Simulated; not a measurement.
# Se on Al(111), fcc start, 2x2 cell: work function, bands and core levels, part 2 of 4

Aim: how the adsorbate changes the work function, the valence spectrum and the core levels in Se on Al(111), fcc start, 2x2 cell.

DFT, PBE, plane-wave PAW, default files, scalar-relativistic.

So far, work function, upper face (eV): step 2 (the clean face) 4.02.

### 3. Relaxation

System of this step: Al16Se. The cell holds 17 atoms: 1 Se and 16 Al. Its edges and angles: a = 5.713 Å, b = 5.713 Å, c = 23.547 Å, α = 90.0°, β = 90.0°, γ = 60.0°. It derives from Al. How the cell was made: adsorbate; added: Se; site: fcc; coverage 0.25 monolayer; cell: 2x2; on one face. Regions: ad, 1 atom (1 Se); L1, 4 atoms (4 Al); L2, 4 atoms (4 Al); L3, 4 atoms (4 Al); rest, 4 atoms (4 Al). Vacuum lies along c.

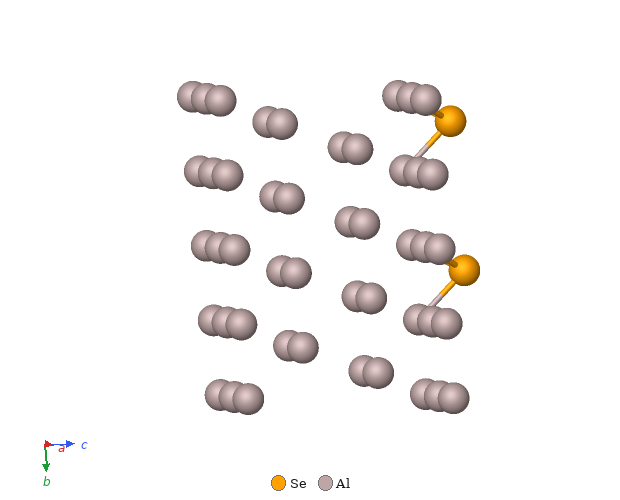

The cell of this step (selenium orange, aluminium light grey). Bonds to atoms that aren't drawn are left out. 1×2×1 cells are drawn. Some periodic images of atoms are drawn too.

Levels and vacuum steps follow bond lengths, so the atoms are relaxed first. 8 atoms are held to stand for the bulk. A dipole correction cancels the field between unlike faces.

input.yaml reads:

```yaml
crystal:
  lattice:
    - [5.713422792, 0.0, 0.0]
    - [2.856711396, 4.9479692804, 0.0]
    - [0.0, 0.0, 23.5474852626]
  atoms:
    - { symbol: Se, position: [0.168855617, 0.166666667, 0.681494651] }
    - { symbol: Al, position: [0.0, 0.0, 0.615670213] }
    - { symbol: Al, position: [0.5, 0.0, 0.615670213] }
    - { symbol: Al, position: [0.0, 0.5, 0.615670213] }
    - { symbol: Al, position: [0.5, 0.5, 0.615670213] }
    - { symbol: Al, position: [0.833333333, 0.333333333, 0.516615258] }
    - { symbol: Al, position: [0.333333333, 0.333333333, 0.516615258] }
    - { symbol: Al, position: [0.833333333, 0.833333333, 0.516615258] }
    - { symbol: Al, position: [0.333333333, 0.833333333, 0.516615258] }
    - { symbol: Al, position: [0.166666667, 0.166666667, 0.417560303] }
    - { symbol: Al, position: [0.666666667, 0.166666667, 0.417560303] }
    - { symbol: Al, position: [0.166666667, 0.666666667, 0.417560303] }
    - { symbol: Al, position: [0.666666667, 0.666666667, 0.417560303] }
    - { symbol: Al, position: [0.0, 0.0, 0.318505349] }
    - { symbol: Al, position: [0.5, 0.0, 0.318505349] }
    - { symbol: Al, position: [0.0, 0.5, 0.318505349] }
    - { symbol: Al, position: [0.5, 0.5, 0.318505349] }
kpoints:
  mp_grid: { grid: [6, 6, 1] }
scf:
  occupations: { method: fermi_dirac, width: 0.05 }
  n_extra_bands: 14
hamiltonian:
  xc: pbe
  pseudopotentials: { kind: paw }
output:
  forces: true
  write_potential: true
  volumetric_format: []
efield:
  axis: 3
  dipole_correction: true
relax:
  f_tol: 0.03
  max_steps: 45
  constraints: [{ sites: [9, 10, 11, 12, 13, 14, 15, 16] }]
```

On the command line:

```console
$ dft run input.yaml --threads 4 --pin off --max-ram 12288MiB --backend cpu --events-out ev --progress --plain --runs-dir out
```

Numbers of over 12 decimals in the logs are rounded to 6 here.

Output:

```text
[...]
Crystal: 17 atoms, lattice volume = 665.684 Å³
Basis set: ecut = 420 eV, 13099 PW (Γ), exchange–correlation on 80×80×320 points (8 copies of the dense FFT grid, shifted against one another)
Bands: 46, of which v1, the nominal top of the filled ones, is band 32 counted from 1 (31 counted from 0)
Symmetry: 1 space group operations
[...]
k-points: 20 of 36 (time reversal used)
[...]
SCF iter   1: F=—  HF=-14067.070731 eV  |F-HF|=—  |Δ(HF+E_count)|=         —  Δρ=2.07e-3  dr2=5.24e-1  ethr=1.77e-3  p=-0.076 e·Å  D=-2.06e-2 V/Å  ΔV_dip=0.49 eV  dr2_dipole=2.29e-1  V_vac-E_F(+/−)=4.41/3.93 eV  ⟨swp⟩=11.3  Hψ=5428  notcnv=0  defer=12
[...]
SCF iter   6: F=-14067.037796 eV  HF=-14067.037798 eV  |F-HF|=2.07e-6  |Δ(HF+E_count)|=   2.31e-6  Δρ=5.85e-6  dr2=2.07e-6  ethr=1.02e-8  p=0.019 e·Å  D=5.24e-3 V/Å  ΔV_dip=-0.12 eV  dr2_dipole=9.18e-7  V_vac-E_F(+/−)=3.91/4.04 eV  ⟨swp⟩=11.2  Hψ=7767  notcnv=0
SCF 1 converged in 6 iterations: F = -14067.037796 eV  dr2 = 2.07e-6
[...]
relax step   1: F+E_penalty+E_count = -14067.03779636 eV  Δ(F+E_penalty+E_count) = +0.000e0 eV  max|allowed force component| = 4.580e0 eV/Å  Δτ_max = 0.0000 Å  (6 SCF iters, dr2 threshold 2.25e-5 eV, accepted)
[...]
SCF iter   5: F=-14067.768960 eV  HF=-14067.768954 eV  |F-HF|=5.79e-6  |Δ(HF+E_count)|=   2.97e-5  Δρ=3.27e-5  dr2=9.01e-6  ethr=1.56e-7  p=-0.030 e·Å  D=-8.19e-3 V/Å  ΔV_dip=0.19 eV  dr2_dipole=4.74e-9  V_vac-E_F(+/−)=4.23/4.03 eV  ⟨swp⟩=12.2  Hψ=8733  notcnv=0
SCF 2 converged in 5 iterations: F = -14067.768960 eV  dr2 = 9.01e-6
relax step   2: F+E_penalty+E_count = -14067.76895959 eV  Δ(F+E_penalty+E_count) = -7.312e-1 eV  max|allowed force component| = 1.317e0 eV/Å  Δτ_max = 0.1946 Å  (5 SCF iters, dr2 threshold 1.00e-4 eV, accepted)
SCF iter   1: F=—  HF=-14067.874206 eV  |F-HF|=—  |Δ(HF+E_count)|=         —  Δρ=2.96e-3  dr2=1.59e-1  ethr=1.81e-3  p=-0.030 e·Å  D=-8.19e-3 V/Å  ΔV_dip=0.19 eV  dr2_dipole=1.21e-2  V_vac-E_F(+/−)=4.21/4.02 eV  ⟨swp⟩=4.3  Hψ=2789  notcnv=0  defer=32
[...]
SCF iter   5: F=-14067.844623 eV  HF=-14067.844620 eV  |F-HF|=3.04e-6  |Δ(HF+E_count)|=   1.63e-5  Δρ=3.29e-5  dr2=1.03e-5  ethr=1.56e-7  p=-0.068 e·Å  D=-1.85e-2 V/Å  ΔV_dip=0.44 eV  dr2_dipole=5.65e-7  V_vac-E_F(+/−)=4.45/4.01 eV  ⟨swp⟩=11.8  Hψ=8547  notcnv=0
SCF 3 converged in 5 iterations: F = -14067.844623 eV  dr2 = 1.03e-5
relax step   3: F+E_penalty+E_count = -14067.84462328 eV  Δ(F+E_penalty+E_count) = -7.566e-2 eV  max|allowed force component| = 2.118e-1 eV/Å  Δτ_max = 0.2000 Å  (5 SCF iters, dr2 threshold 1.00e-4 eV, accepted)
[...]
relax step   4: F+E_penalty+E_count = -14067.85899870 eV  Δ(F+E_penalty+E_count) = -1.438e-2 eV  max|allowed force component| = 4.197e-2 eV/Å  Δτ_max = 0.0550 Å  (5 SCF iters, dr2 threshold 2.80e-6 eV, accepted)
SCF iter   1: F=—  HF=-14067.859160 eV  |F-HF|=—  |Δ(HF+E_count)|=         —  Δρ=1.01e-4  dr2=1.81e-4  ethr=2.91e-6  p=-0.060 e·Å  D=-1.64e-2 V/Å  ΔV_dip=0.39 eV  dr2_dipole=2.54e-5  V_vac-E_F(+/−)=4.41/4.02 eV  ⟨swp⟩=2.0  Hψ=2007  notcnv=0  defer=50
[...]
SCF iter   4: F=-14067.859123 eV  HF=-14067.859123 eV  |F-HF|=4.93e-9  |Δ(HF+E_count)|=   1.22e-6  Δρ=2.32e-6  dr2=9.21e-8  ethr=1.56e-10  p=-0.061 e·Å  D=-1.67e-2 V/Å  ΔV_dip=0.39 eV  dr2_dipole=1.76e-8  V_vac-E_F(+/−)=4.42/4.02 eV  ⟨swp⟩=10.3  Hψ=7739  notcnv=0
SCF 5 converged in 4 iterations: F = -14067.859123 eV  dr2 = 9.21e-8
relax step   5: F+E_penalty+E_count = -14067.85912251 eV  Δ(F+E_penalty+E_count) = -1.238e-4 eV  max|allowed force component| = 2.314e-3 eV/Å  Δτ_max = 0.0072 Å  (4 SCF iters, accepted)
NSCF: frozen V_eff on 20 k-points
[...]
WARN: The output density's exchange-correlation potential varies sharply where the density is thin. Do not read a vacuum level from v_tot or v_xc, or from such a field of the output density. On a cell that repeats whose density bears no net charge and no dipole along the vacuum's axis use v_es (v_loc + v_h of the components); under efield.dipole_correction with no amplitude use v_es + v_field, which holds any externa [...]
SCF converged after 4 iterations
Free energy (F): -14067.859123 eV
[...]
Internal energy: -14067.805913 eV  (E = F + TS)
E sigma→0 (E₀):  -14067.832518 eV
Entropy (-TS):   -0.053209 eV (-3.130 meV/atom)
Fermi energy:    1.114523 eV
Dipole field:    D = -0.016757 V/Å  (p = -0.061646 e·Å, saw-weighted, corrected)
Work function:   Φ+ = 4.4171 eV   Φ− = 4.0225 eV
[...]
--- Forces (eV/Å), atoms counted from 1 ---
  atom   1  Se    -0.00012681     0.00000014     0.00231397
  atom   2  Al    -0.00040486    -0.00022272    -0.00051176
  atom   3  Al     0.00052246    -0.00031020    -0.00066369
  atom   4  Al    -0.00001702     0.00053577    -0.00058801
  atom   5  Al     0.00000888     0.00000018    -0.00151310
  atom   6  Al     0.00020308    -0.00013298     0.00052815
  atom   7  Al    -0.00026929    -0.00014186     0.00045492
  atom   8  Al     0.00001149    -0.00000065     0.00024197
  atom   9  Al    -0.00002540     0.00027414     0.00049014
  atom  10  Al     0.00002495    -0.00000061     0.21091338
  atom  11  Al     0.00001264     0.11591377    -0.03202158
  atom  12  Al     0.10040939    -0.05796433    -0.03201685
  atom  13  Al    -0.10036032    -0.05795058    -0.03202650
  atom  14  Al    -0.08155906    -0.04708710    -0.01395840
  atom  15  Al     0.08156626    -0.04709331    -0.01395374
  atom  16  Al    -0.00000178     0.09418030    -0.01395615
  atom  17  Al     0.00000216     0.00000004    -0.07362315
  max |Σ_I F_I| component: 1.10e-4 eV/Å
--- Band table (eV; the first three rows and the last of 20) ---
  k-point 0: bands = [... 28 lower, -1.0251, -0.4327, -0.4327, 0.1125, 0.7758, 1.0310, 1.1396, 1.1396, ... 10 higher]
  k-point 1: bands = [... 28 lower, -0.5945, -0.0375, -0.0338, 0.3534, 0.8023, 1.0163, 1.0257, 1.4441, ... 10 higher]
  k-point 2: bands = [... 28 lower, 0.2116, 0.4968, 0.7090, 1.2100, 1.4118, 1.4843, 1.6841, 1.9822, ... 10 higher]
  k-point 19: bands = [... 28 lower, 0.4920, 0.6034, 0.9987, 1.3957, 1.6402, 1.6882, 1.7480, 1.9976, ... 10 higher]
--- Relaxed structure (5 steps of the walk, 5 accepted, 0 SCFs on fresh bases) ---
  F+E_penalty+E_count = -14067.85912251 eV   max|allowed force component| = 2.314e-3 eV/Å
  atoms:
    - { symbol: Se, position: [0.166679, 0.166666, 0.692804] }
    - { symbol: Al, position: [-0.00758329, -0.0075914, 0.615975] }
    - { symbol: Al, position: [0.515188, -0.00759054, 0.615976] }
    - { symbol: Al, position: [-0.00758288, 0.515181, 0.615976] }
    - { symbol: Al, position: [0.500008, 0.500000, 0.608969] }
    - { symbol: Al, position: [0.838521, 0.330743, 0.516667] }
    - { symbol: Al, position: [0.330751, 0.330744, 0.516668] }
    - { symbol: Al, position: [0.833338, 0.833333, 0.511550] }
    - { symbol: Al, position: [0.330750, 0.838513, 0.516667] }
    - { symbol: Al, position: [0.166666667, 0.166666667, 0.417560303] }
    - { symbol: Al, position: [0.666667, 0.166666667, 0.417560303] }
    - { symbol: Al, position: [0.166667, 0.666666667, 0.417560303] }
    - { symbol: Al, position: [0.666667, 0.666666667, 0.417560303] }
    - { symbol: Al, position: [0.0, 0.0, 0.318505349] }
    - { symbol: Al, position: [0.5, 0.0, 0.318505349] }
    - { symbol: Al, position: [0.0, 0.5, 0.318505349] }
    - { symbol: Al, position: [0.500000, 0.5, 0.318505349] }
```

Run time: 51 s. Hardware: 4 threads of Arm Neoverse V2, shared host; peak memory 1.3 GiB.

The steps of the relaxation:

```csv
step,energy less that of the first step (eV),largest force component (eV/Å)
1,0.0000,4.5797
2,-0.7312,1.3166
3,-0.8068,0.2118
4,-0.8212,0.0420
5,-0.8213,0.0023
```

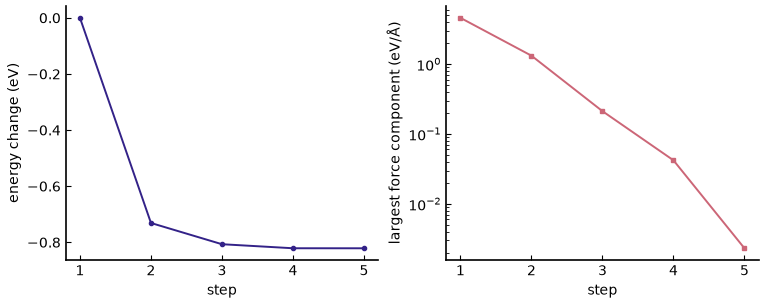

Energy and largest force along the relaxation.

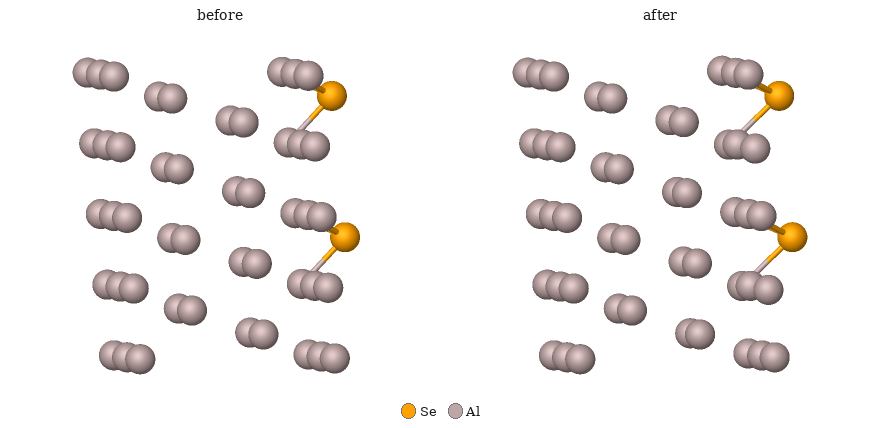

Before and after, at one scale. Bonds to atoms that aren't drawn are left out.

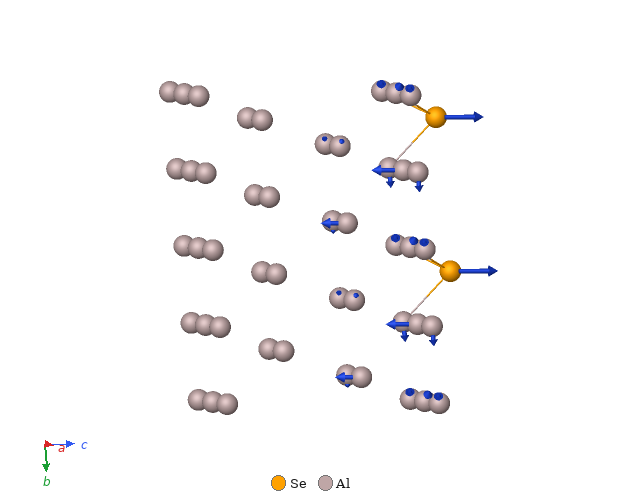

Displacements in the relaxation, exaggerated; the longest in the cell stands for 0.27 Å. Bonds to atoms that aren't drawn are left out. 1×2×1 cells are drawn. Some periodic images of atoms are drawn too.

The atoms that moved most (Å):

```csv
atom,dx,dy,dz,length
Se1,-0.012,0.000,0.266,0.267
Al5,0.000,0.000,-0.158,0.158
Al8,0.000,0.000,-0.119,0.119
Al3,0.065,-0.038,0.007,0.075
Al4,0.000,0.075,0.007,0.075
Al2,-0.065,-0.038,0.007,0.075
Al6,0.022,-0.013,0.001,0.026
Al9,0.000,0.026,0.001,0.026
```

Final coordinates:

```cif
data_structure
_symmetry_space_group_name_H-M 'P 1'
_symmetry_Int_Tables_number 1
_cell_length_a 5.7134
_cell_length_b 5.7134
_cell_length_c 23.5475
_cell_angle_alpha 90.000
_cell_angle_beta 90.000
_cell_angle_gamma 60.000
_cell_volume 665.68
loop_
_atom_site_label
_atom_site_type_symbol
_atom_site_fract_x
_atom_site_fract_y
_atom_site_fract_z
_atom_site_occupancy
Se1 Se 0.16668 0.16667 0.69280 1
Al2 Al 0.99242 0.99241 0.61598 1
Al3 Al 0.51519 0.99241 0.61598 1
Al4 Al 0.99242 0.51518 0.61598 1
Al5 Al 0.50001 0.50000 0.60897 1
Al6 Al 0.83852 0.33074 0.51667 1
Al7 Al 0.33075 0.33074 0.51667 1
Al8 Al 0.83334 0.83333 0.51155 1
Al9 Al 0.33075 0.83851 0.51667 1
Al10 Al 0.16667 0.16667 0.41756 1
Al11 Al 0.66667 0.16667 0.41756 1
Al12 Al 0.16667 0.66667 0.41756 1
Al13 Al 0.66667 0.66667 0.41756 1
Al14 Al 0.00000 0.00000 0.31851 1
Al15 Al 0.50000 0.00000 0.31851 1
Al16 Al 0.00000 0.50000 0.31851 1
Al17 Al 0.50000 0.50000 0.31851 1
```

This step gave:

```
free energy               : -14067.8591 eV
energy at zero smearing   : -14067.8325 eV
smearing term TS          : 0.05321 eV
Fermi energy              : 1.115 eV
symmetry operations       : 1
work function, upper face : 4.416 eV
work function, lower face : 4.024 eV
```

The relaxation ends 48 meV an atom lower, with a largest force component of 0.0023 eV/Å on the free atoms. Between step 2 and this run (17 atoms) the value for the work function, upper face moves from 4.02 eV to 4.42 eV (+10 %).

(Continued in part 3 of 4.)

[Logs are printed without paths, hosts, clocks, repeated set-up lines and the standing remarks that a program may print on its own settings, such as how far it seeks lower states.]

[Hosts, paths, dates, database ids (printed as entryN), source tags and the programs' standing remarks are cut or masked in the printed files.]

[Maps of the electrostatic potential energy from the program leave out the sawtooth potential of an applied field or a dipole correction, so their vacuum need not be flat; work functions include it.]
